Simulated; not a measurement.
Single-point calculation of Ge

- system: Ge (Fd-3m, 2 atoms in the cell)
- method: DFT PBE, scalar-relativistic, plane waves, PAW, no spin polarisation

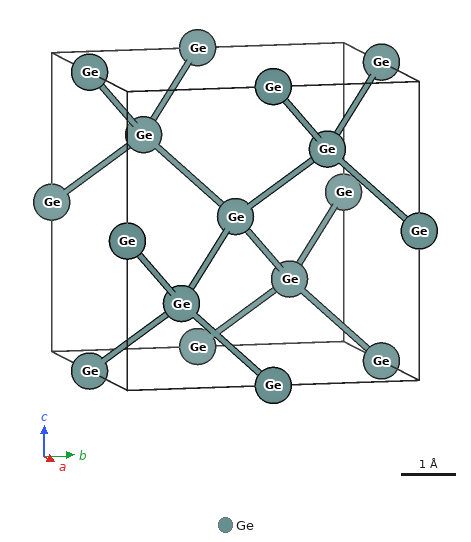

**Figure 1.** The structure as given in the input (ball-and-stick view of the cell 4 times as large as that of the calculation, set on its symmetry axes, seen slightly off an axis).

Input
```yaml
crystal:
  lattice:
    - [0.0, 2.83, 2.83]
    - [2.83, 0.0, 2.83]
    - [2.83, 2.83, 0.0]
  atoms:
    - { symbol: Ge, position: [0.5, 0.5, 0.5] }
    - { symbol: Ge, position: [0.75, 0.75, 0.75] }
basis:
  ecutwfc: 420
  ecutrho_ratio: 4
kpoints:
  mp_grid: { grid: [10, 10, 10] }
hamiltonian:
  xc: pbe
scf:
  occupations: { method: gaussian, width: 0.05 }
output:
  forces: true
  stress: true
  eigenvalues: true
```

Command:
```bash
dft run input.yaml --threads 8 --pin off --max-ram 15360MiB --backend cpu --events-out ev --progress --plain --runs-dir out
```

Output
```
Engine: dft, x86_64-unknown-linux-gnu
Pseudopotentials: kind: paw
Pseudopotential: Ge, paw, valence charge 14, recommended cutoff 420 eV (normal), Ge.paw
Functional definition: PBE
  parameter kappa = 0.804
  parameter beta = 0.06672455060314922
  exchange = pbe_x(kappa = kappa, mu = beta*pi^2/3)
  correlation = pbe_c(beta = beta)
Crystal: 2 atoms, lattice volume = 45.330 Å³
Basis set: ecut = 420 eV, 893 PW (Γ), exchange–correlation on 54×54×54 points (8 copies of the dense FFT grid, shifted against one another)
Bands: 18, of which v1, the nominal top of the filled ones, is band 14 counted from 1 (13 counted from 0)
Symmetry: 48 space group operations
Space group: Fd-3m (ITA 227), of the structure as read, at distance tolerance 3.6e-5 Å
k-points: 47 of 1000
Non-local potential: Ge, projectors of the file, l = 0: 2, l = 1: 2, l = 2: 3, l = 3: 1
PAW form: soft (Blöchl's): semilocal exchange-correlation on the pseudo side does not see the compensation charge
PAW one-centre angular grid: Ge, 590 points (default); XC on 64 Gauss nodes
Initial density: superposition of atomic densities (neutral atoms: chi_scale 0, normalization atom), corrected by the library's trained network
Initial wavefunctions: pseudopotential atomic-orbital guess
Functional: x = pbe(κ = 0.804, μ = 0.2195149727645171), c = pbe(β = 0.06672455060314922)
SCF iter   1: F=—  HF=-8589.939238 eV  |F-HF|=—  |Δ(HF+E_count)|=         —  Δρ=1.27e-3  dr2=7.52e-4  ethr=1.77e-3  ⟨swp⟩=6.0  Hψ=4034  notcnv=0
preconditioner: auto → none  [insulator: Δε(μ)=0.156 eV  Ē_g=23.448 eV  σ=0.050 eV  W_gap=0.59  n_scr=14 (ndim 8)  ℏωp=29.2 eV  f_vac=0.075  D(μ)=0.07/eV (n_scr^D=0)  ε∞_Penn≈2.5]
SCF iter   2: F=—  HF=-8589.938738 eV  |F-HF|=—  |Δ(HF+E_count)|=   4.99e-4  Δρ=8.75e-4  dr2=2.20e-4  ethr=2.69e-6  ⟨swp⟩=2.0  Hψ=1777  notcnv=0
SCF iter   3: F=—  HF=-8589.938724 eV  |F-HF|=—  |Δ(HF+E_count)|=   1.49e-5  Δρ=2.99e-4  dr2=2.80e-5  ethr=7.84e-7  ⟨swp⟩=2.0  Hψ=1505  notcnv=0
SCF iter   4: F=—  HF=-8589.938766 eV  |F-HF|=—  |Δ(HF+E_count)|=   4.29e-5  Δρ=9.67e-5  dr2=3.58e-6  ethr=1.00e-7  ⟨swp⟩=2.0  Hψ=1035  notcnv=0
SCF iter   5: F=—  HF=-8589.938769 eV  |F-HF|=—  |Δ(HF+E_count)|=   2.68e-6  Δρ=2.04e-5  dr2=1.22e-7  ethr=1.28e-8  ⟨swp⟩=2.0  Hψ=1505  notcnv=0
SCF iter   6: F=-8589.938769 eV  HF=-8589.938769 eV  |F-HF|=5.49e-10  |Δ(HF+E_count)|=   6.40e-9  Δρ=8.02e-7  dr2=3.43e-10  ethr=3.57e-10  ⟨swp⟩=5.0  Hψ=3802  notcnv=0
SCF 1 converged in 6 iterations: F = -8589.938769 eV  dr2 = 3.43e-10
  greatest PAW one-centre occupation: 0.998 electrons in one spin orbital (limit 2), on the Ge atom at site 1 (counted from 0), in its partial waves of l = 2
SCF converged after 6 iterations
Free energy (F): -8589.938769 eV
Harris-Foulkes:  -8589.938769 eV  (|F-HF|=5.49e-10)
Internal energy: -8589.938682 eV  (E = F + TS)
E sigma→0 (E₀):  -8589.938725 eV
Entropy (-TS):   -0.000087 eV (-0.044 meV/atom)
Fermi energy:    8.590593 eV
--- Per-component energies (eV) ---
  E_band       = -298.712344
  E_kinetic    = 223.192778
  E_local      = -4942.578130  (includes V_loc(G=0)·N_el)
  E_nonlocal   = 837.192002
  E_hartree    = 2169.446456
  E_xc         = -151.285405
  E_vxc        = -129.416673  (∫ρ·V_xc dr)
  E_paw        = -4039.807380  (= ΣΔE_a)
  E_vpaw       = -625.995925  (= ΣTr[D̂ρ^β])
  E_aug_tail   = 0.000730  (compensation charges beyond the density's cutoff)
  E_ewald      = -2686.099733
  E_smearing   = -0.000087  (= −TS)
  E_closure    = 0.000000  (closes the sum)
  Σ components = -8589.938769   (vs F -8589.938769, Δ=0.00e0)
--- Forces (eV/Å), atoms counted from 1 ---
  atom   1  Ge     0.00000000     0.00000000     0.00000000
  atom   2  Ge     0.00000000    -0.00000000    -0.00000000
  max |Σ_I F_I| component: 1.11e-16 eV/Å
--- Stress (GPa, compression-positive) ---
        3.548365      -0.000000       0.000000
       -0.000000       3.548365       0.000000
        0.000000      -0.000000       3.548365
  P = ⅓ Tr σ = 3.5484 GPa (35.484 kbar)
--- Band table (eV; the first three rows and the last of 47) ---
  k-point 0: bands = ["-16.2387", "-16.2387", "-16.2387", "-16.2031", "-16.2031", "-15.9921", "-15.9921", "-15.9921", "-15.9793", "-15.9793", "-4.2034", "8.5614", "8.5614", "8.5614", "8.5804", "11.1101", "11.1101", "11.1101"]
  k-point 1: bands = ["-16.2445", "-16.2445", "-16.2371", "-16.1952", "-16.1952", "-16.0012", "-16.0012", "-15.9940", "-15.9715", "-15.9715", "-4.0814", "6.6962", "8.3314", "8.3314", "9.5772", "11.4177", "11.4177", "11.6969"]
  k-point 2: bands = ["-16.2534", "-16.2534", "-16.2328", "-16.1810", "-16.1810", "-16.0132", "-16.0132", "-15.9991", "-15.9621", "-15.9621", "-3.7224", "4.7588", "7.8904", "7.8904", "9.4058", "11.9806", "11.9806", "13.2913"]
  k-point 46: bands = ["-16.2852", "-16.2852", "-16.1502", "-16.1502", "-16.0942", "-16.0942", "-16.0609", "-16.0609", "-15.9266", "-15.9266", "-0.2329", "-0.2329", "4.7285", "4.7285", "11.9363", "11.9363", "14.3005", "14.3005"]
```

Results in brief

- outcome: converged
- space group (tolerance 0.01 Å): Fd-3m (227)
- electrons treated: 28
- free energy: −8589.9388 eV
- Fermi energy: 8.591 eV
- gap on the k-point mesh: 0.02 eV
- pressure: 3.55 GPa
- largest force (length of the vector): under 0.001 eV/Å
- hardware: 8 threads of AMD EPYC (Zen 3), 32 GiB of memory available, shared host
- wall time: 0.6 s (CPU time 2.9 s)
- peak memory: 0.4 GiB
